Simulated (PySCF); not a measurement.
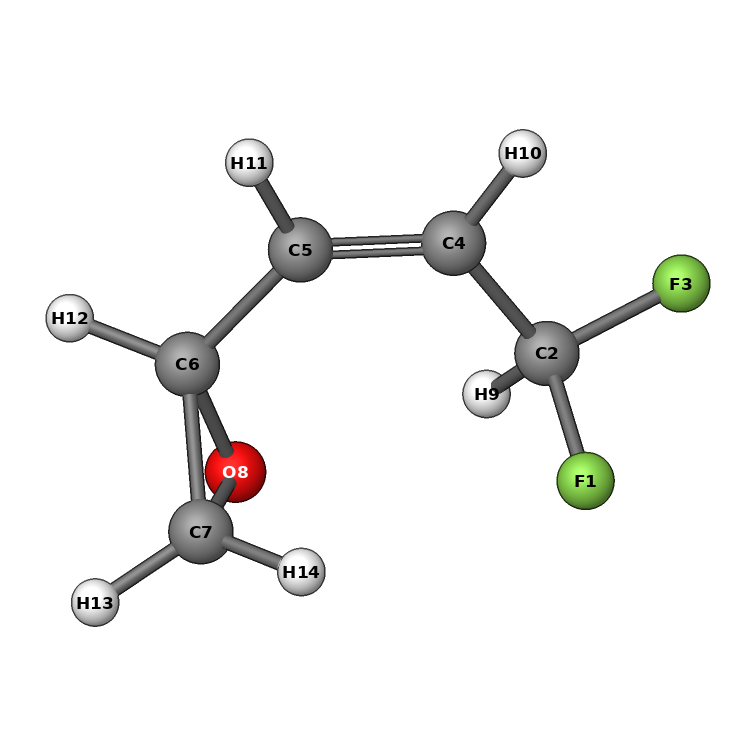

The questions are on Mulliken charges. Computed geometry: PBE0-D3(BJ)/def2-SVP optimisation. No frequency run is at hand to confirm it as a minimum. Properties computed with PBE0/pcSseg-1 in acetone (IEF-PCM) (PySCF 2.14.0).

Give the Mulliken charges atom by atom.

| atom | value (e) |
| --- | --- |
| F1 | −0.32 |
| C2 | 0.57 |
| F3 | −0.32 |
| C4 | −0.29 |
| C5 | −0.07 |
| C6 | −0.02 |
| C7 | 0.04 |
| O8 | −0.45 |
| H9 | 0.13 |
| H10 | 0.14 |
| H11 | 0.14 |
| H12 | 0.16 |
| H13 | 0.15 |
| H14 | 0.15 |

Mulliken values depend strongly on the basis set and can even reverse the polarity of a bond.

Cost: the PBE0/pcSseg-1 NMR shielding run behind this (14 atoms in its input) needed 21 s (wall time) on one thread of Intel Xeon Platinum 8488C, with a peak memory of 0.88 GiB. The host was shared with other jobs, which can slow a run.
